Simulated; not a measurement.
```xyz
32
Lattice="11.4657 0.0000 0.0000 0.0000 11.4657 0.0000 0.0000 0.0000 11.4657" Properties=species:S:1:pos:R:3 pbc="T T T"
Ca    5.7328    0.0000    0.0000
Ca    0.0000    5.7328    0.0000
Ca    0.0000    0.0000    5.7328
Ca    5.7328    5.7328    5.7328
Si    0.0000    0.0000    0.0000
Si    5.7328    5.7328    0.0000
Si    5.7328    0.0000    5.7328
Si    0.0000    5.7328    5.7328
I     2.6704    0.0000    0.0000
I     8.4032    5.7328    0.0000
I     8.4032    0.0000    5.7328
I     2.6704    5.7328    5.7328
I     8.7953    0.0000    0.0000
I     3.0625    5.7328    0.0000
I     3.0625    0.0000    5.7328
I     8.7953    5.7328    5.7328
I     0.0000    2.6704    0.0000
I     5.7328    8.4032    0.0000
I     5.7328    2.6704    5.7328
I     0.0000    8.4032    5.7328
I     5.7328    3.0625    0.0000
I     0.0000    8.7953    0.0000
I     0.0000    3.0625    5.7328
I     5.7328    8.7953    5.7328
I     0.0000    0.0000    2.6704
I     5.7328    5.7328    2.6704
I     5.7328    0.0000    8.4032
I     0.0000    5.7328    8.4032
I     5.7328    0.0000    3.0625
I     0.0000    5.7328    3.0625
I     0.0000    0.0000    8.7953
I     5.7328    5.7328    8.7953
```

Space group Fm-3m; a cell that goes back to a database of computed crystals (as listed there, or changed since), not necessarily the ambient phase; started from the MgZrF6-225 prototype, which need not be the ambient phase.

Computed with an electronic-structure code, DFT, PBEsol, plane waves, PAW.

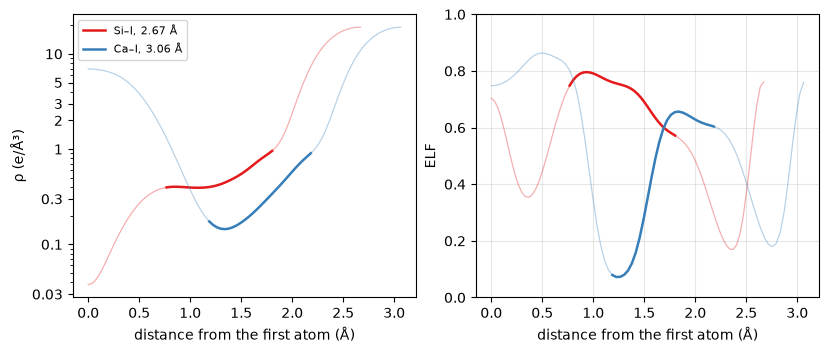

CaSiI₆. Valence charge density (pseudo) and ELF along straight lines between neighbouring atoms. Thin, pale parts lie inside the atomic spheres.

Core electrons are frozen (PAW), and the valence fields are smoothed inside the atomic spheres.

> Compare the contacts.

Si–I (2.67 Å): ρ at the midpoint is about 0.44 e/Å³, with its minimum of 0.39 e/Å³ about 1.1 Å from Si; the ELF peaks at about 0.80 between the atoms.
Ca–I (3.06 Å): ρ at the midpoint is about 0.18 e/Å³, with its minimum of 0.14 e/Å³ about 1.3 Å from Ca; the ELF is about 0.35 at the midpoint (a closed-shell, largely ionic contact).

Time and hardware: the PBEsol relaxation behind this (8 atoms in its input) took 28 s (wall time) on 4 threads of Arm Neoverse V1, with a peak memory of 1 GiB. Launch command: `dft run input.yaml --threads 4 --pin off --max-ram 4608MiB --backend cpu --events-out ev --progress --plain --runs-dir out`. The host was shared, so the time is rough. The program was a development build.
